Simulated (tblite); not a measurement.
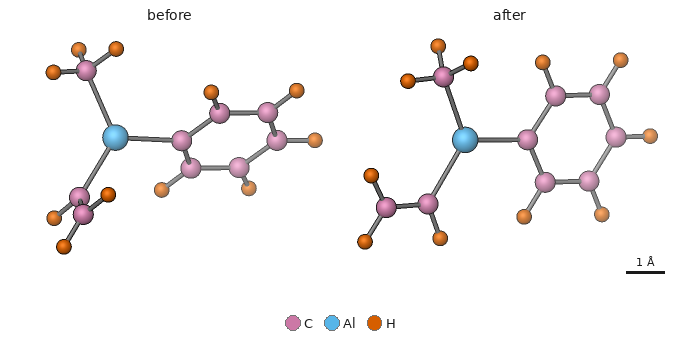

The structure of C$_{9}$H$_{11}$Al before (left) and after (right) a relaxation, at one scale.

A ball-and-stick model, seen at a tilt.

Level of theory: GFN2-xTB geometry optimisation, gas phase (tblite 0.8.0). 

**Summarise the run.**

An H atom moves most after the best rigid fit: 2.27 Å. Largest moves by element: H 2.27 Å, C 1.21 Å, Al 0.43 Å. Among the contacts that change: C–H 1.129 → 1.096 Å, C–H 1.105 → 1.081 Å, Al–C 1.967 → 1.988 Å, C–C 1.382 → 1.398 Å. Among the angles between lasting bonds that change: Al–C–H 105.6° → 112.4°, H–C–H 113.0° → 106.5°, C–Al–C 123.0° → 117.5°. Among other motions, torsion angles change about Al–C by about 85°, Al–C by about 55°. Over 209 geometry steps the energy falls by 7.76 kcal/mol. The run took 2.1 s on 1 thread of Arm Neoverse V1, on a shared host.
